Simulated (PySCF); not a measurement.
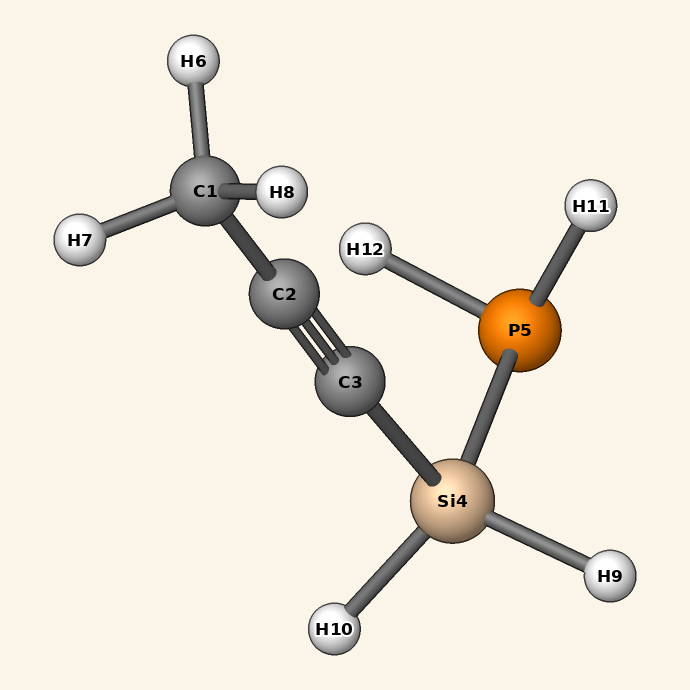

The questions are on isotropic NMR shieldings of the C atoms. Computed geometry: GFN2-xTB optimisation. No frequency run is at hand to confirm it as a minimum. Method: GIAO PBE0/pcSseg-1 NMR shielding, non-relativistic, gas phase (PySCF 2.14.0).

Give the isotropic NMR shieldings of the C atoms atom by atom.

```tsv
atom	σ (ppm)
C1	180.7
C2	70.3
C3	103.8
```

The geometry is semi-empirical. Around P, Si such bond lengths and angles can be off by a tenth of an ångström or more and by several degrees, and values that hang on the shape move with them.

The PBE0/pcSseg-1 NMR shielding run behind this (12 atoms in its input) needed 11 s (wall time) on one thread of Intel Xeon 6975P-C, with a peak memory of 0.64 GiB. The host was shared with other jobs, which can slow a run.
